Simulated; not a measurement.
## Single-point calculation, with input and output: Ga₂SbP

System: Ga₂SbP (8 atoms in the cell).
Method: DFT, r2SCAN, plane waves, PAW.

The structure was built on a prototype by a generator; it need not be a known phase. The run did not end well. The geometry comes from this level: r2SCAN.

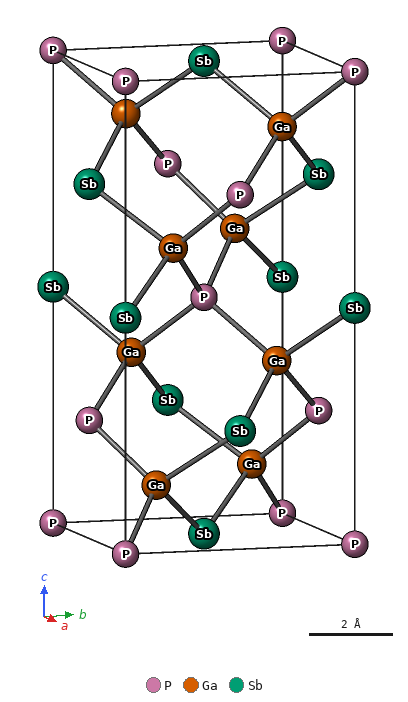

Fig. 1: The structure (ball-and-stick view of the cell 2 times as large as that of the calculation, set on its symmetry axes, seen slightly off an axis). An atom can appear more than once, as a periodic image.

Input file
```yaml
crystal:
  lattice:
    - [-2.8976500483, 2.8976500483, 5.7475823663]
    - [2.8976500483, -2.8976500483, 5.7475823663]
    - [2.8976500483, 2.8976500483, -5.7475823663]
  atoms:
    - { symbol: P, position: [0.0, 0.0, 0.0] }
    - { symbol: Ga, position: [0.625, 0.6622384098, 0.5372384098] }
    - { symbol: P, position: [0.25, 0.75, 0.5] }
    - { symbol: Ga, position: [0.9122384098, 0.375, 0.0372384098] }
    - { symbol: Sb, position: [0.5, 0.5, 0.0] }
    - { symbol: Ga, position: [0.125, 0.0877615902, 0.4627615902] }
    - { symbol: Sb, position: [0.75, 0.25, 0.5] }
    - { symbol: Ga, position: [0.3377615902, 0.875, -0.0372384098] }
kpoints:
  mp_grid: { grid: [6, 6, 6] }
hamiltonian:
  xc: r2scan
scf:
  occupations: { method: fixed }
dielectric: {}
```

Hardware: 4 threads of Arm Neoverse V2, 24 GiB of memory available, shared host.

Run as:
```bash
dft run input.yaml --threads 4 --pin off --max-ram 6451MiB --backend cpu --events-out ev --progress --plain --runs-dir out
```

Output
```
Engine: dft, aarch64-unknown-linux-gnu
Pseudopotentials: kind: paw
Pseudopotential: P, paw, valence charge 5, recommended cutoff 500 eV (meta_gga), P.paw
Pseudopotential: Ga, paw, valence charge 13, recommended cutoff 500 eV (meta_gga), Ga.paw
Pseudopotential: Sb, paw, valence charge 15, recommended cutoff 500 eV (meta_gga), Sb.paw
Functional definition: r2SCAN
  parameter k0 = 0.174
  parameter k1 = 0.065
  parameter a1 = 4.9479
  exchange = r2scan_x(k0 = k0, k1 = k1, a1 = a1)
  correlation = r2scan_c
Crystal: 8 atoms, lattice volume = 193.035 Å³
Basis set: ecut = 500 eV, 4909 PW (Γ), exchange–correlation on 240×240×240 points (64 copies of the dense FFT grid, shifted against one another)
Bands: 56, of which v1, the nominal top of the filled ones, is band 46 counted from 1 (45 counted from 0)
Symmetry: 8 space group operations
k-points: 112 of 216 (irreducible under 1 space group operation, time reversal used)
Non-local potential: P, projectors of the file, l = 0: 2, l = 1: 2, l = 2: 2
Non-local potential: Ga, projectors of the file, l = 0: 2, l = 1: 2, l = 2: 3, l = 3: 1
Non-local potential: Sb, projectors of the file, l = 0: 2, l = 1: 2, l = 2: 2, l = 3: 2
PAW form: soft (Blöchl's): semilocal exchange-correlation on the pseudo side does not see the compensation charge
PAW frozen core: P, regenerated for the run's functional (the file was generated under x = pbe(κ = 0.804, μ = 0.2195149727645171), c = pbe(β = 0.06672455060314922))
PAW frozen core: Ga, regenerated for the run's functional (the file was generated under x = pbe(κ = 0.804, μ = 0.2195149727645171), c = pbe(β = 0.06672455060314922))
PAW frozen core: Sb, regenerated for the run's functional (the file was generated under x = pbe(κ = 0.804, μ = 0.2195149727645171), c = pbe(β = 0.06672455060314922))
PAW one-centre angular grid: P, 302 points (default); XC on 160 Gauss nodes
PAW one-centre angular grid: Ga, 590 points (default); XC on 160 Gauss nodes
PAW one-centre angular grid: Sb, 590 points (default); XC on 160 Gauss nodes
Initial density: superposition of atomic densities (neutral atoms: chi_scale 0, normalization atom), corrected by the library's trained network
Initial wavefunctions: pseudopotential atomic-orbital guess
Functional: x = r2scan, c = r2scan; τ floored in thin density (d = 2e-4 eV/Å³)
SCF iter   1: F=—  HF=-29680.372189 eV  |F-HF|=—  |Δ(HF+E_count)|=         —  Δρ=8.32e-3  dr2=7.21e-2  dr2_τ=1.95e-2  ethr=1.77e-3  ⟨swp⟩=5.4  Hψ=20711  notcnv=0  defer=793
preconditioner: auto → Resta (q_TF=auto, 2.411 Å⁻¹)  ε∞=3.4  [insulator: Δε(μ)=1.161 eV  Ē_g=14.629 eV  n_scr=36 (ndim 8)  ℏωp=22.7 eV  f_vac=0.035  ε∞_Penn≈3.4]
SCF iter   2: F=—  HF=-29680.399853 eV  |F-HF|=—  |Δ(HF+E_count)|=   2.77e-2  Δρ=2.08e-3  dr2=4.19e-3  dr2_τ=3.20e-4  ethr=7.84e-5  ⟨swp⟩=3.0  Hψ=11783  notcnv=0  defer=889
SCF iter   3: F=—  HF=-29680.398222 eV  |F-HF|=—  |Δ(HF+E_count)|=   1.63e-3  Δρ=1.82e-3  dr2=2.52e-3  dr2_τ=3.69e-5  ethr=4.55e-6  ⟨swp⟩=2.0  Hψ=10033  notcnv=0  defer=895
SCF iter   4: F=—  HF=-29680.398531 eV  |F-HF|=—  |Δ(HF+E_count)|=   3.09e-4  Δρ=3.32e-4  dr2=1.50e-4  dr2_τ=3.07e-6  ethr=2.73e-6  ⟨swp⟩=2.1  Hψ=7301  notcnv=0  defer=895
SCF iter   5: F=—  HF=-29680.398542 eV  |F-HF|=—  |Δ(HF+E_count)|=   1.15e-5  Δρ=6.45e-5  dr2=7.89e-6  dr2_τ=4.25e-7  ethr=1.63e-7  ⟨swp⟩=2.0  Hψ=7540  notcnv=0  defer=880
SCF iter   6: F=—  HF=-29680.398586 eV  |F-HF|=—  |Δ(HF+E_count)|=   4.32e-5  Δρ=1.48e-5  dr2=7.05e-7  dr2_τ=8.02e-9  ethr=8.57e-9  ⟨swp⟩=3.0  Hψ=11590  notcnv=0  defer=866
SCF iter   7: F=—  HF=-29680.398586 eV  |F-HF|=—  |Δ(HF+E_count)|=   3.30e-7  Δρ=3.12e-6  dr2=2.83e-8  dr2_τ=4.64e-10  ethr=7.66e-10  ⟨swp⟩=3.0  Hψ=9872  notcnv=0  defer=868
SCF iter   8: F=—  HF=-29680.398586 eV  |F-HF|=—  |Δ(HF+E_count)|=   1.19e-8  Δρ=5.12e-7  dr2=5.95e-10  dr2_τ=2.63e-11  ethr=3.07e-11  ⟨swp⟩=2.0  Hψ=9809  notcnv=0  defer=867
SCF iter   9: F=-29680.398586 eV  HF=-29680.398586 eV  |F-HF|=1.46e-11  |Δ(HF+E_count)|=  4.11e-10  Δρ=1.62e-7  dr2=4.72e-11  dr2_τ=7.04e-13  ethr=1.00e-12  ⟨swp⟩=12.4  Hψ=30444  notcnv=0
SCF 1 converged in 9 iterations: F = -29680.398586 eV  dr2 = 4.72e-11
  greatest PAW one-centre occupation: 0.994 electrons in one spin orbital (limit 2), on the Ga atom at site 3 (counted from 0), in its partial waves of l = 2
```

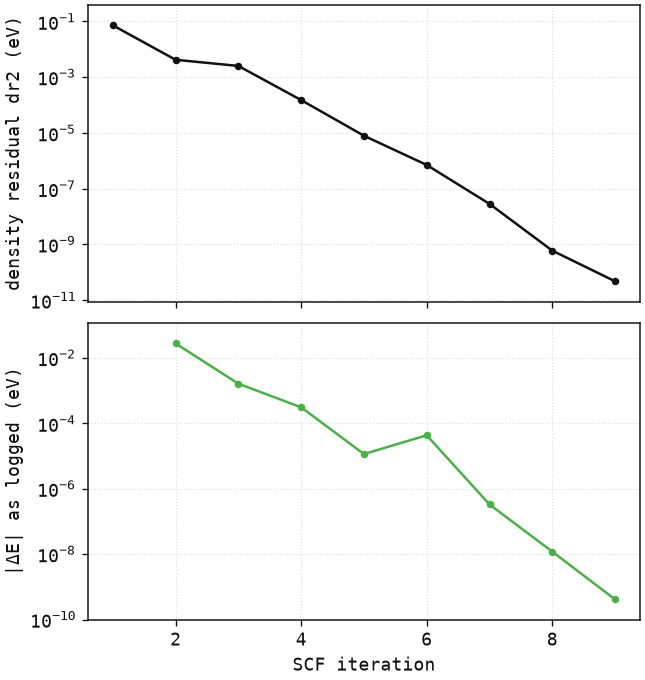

Fig. 2: Convergence of the self-consistent field: density residual dr2 and size of the energy change against the SCF iteration. The run ended after 9 iterations.

```
NSCF: frozen V_eff on 4 k-points
DFPT response loops at Γ: preconditioner auto → Resta (q_TF=auto, 2.411 Å⁻¹)  ε∞=7.0 (no band partly filled); β = 1.00, the filter's whole step (`scf.mixing.beta` (0.50) is not read by the response loops at its default; to damp them type it under 1.00, their step now; it binds the ground state too); Broyden in place of MSR1
WARN: field response: the 6×6×6 k-mesh looks too coarse for the field response at k = (0.0000, 0.0000, 0.0000), direct gap 1.231 eV: take ε∞, Z* and everything formed from them as unconverged in the mesh. The response there varies over an interband length of 3.51 Å as this mesh's differences read it, which a coarse mesh reads short; the mesh's real-space period, 34.8 Å, is under 14 times that, 49.1 Å: for the points inside a basis there was no room: the run's memory limit does not hold the making of the basis; else type a denser kpoints.mp_grid, and compare
```

Outcome

```json
{"quantity": "outcome", "value": "stopped at the time limit"}
{"quantity": "space group (tolerance 0.01 Å)", "value": "I-42d (122)"}
{"quantity": "wall time", "value": "4.6 min (CPU time 18 min)"}
{"quantity": "peak memory", "value": "5.7 GiB"}
```

What went wrong

The run was cut off by its time limit, so the output is incomplete. Warnings of the run: the k-point mesh is coarse for the field response.
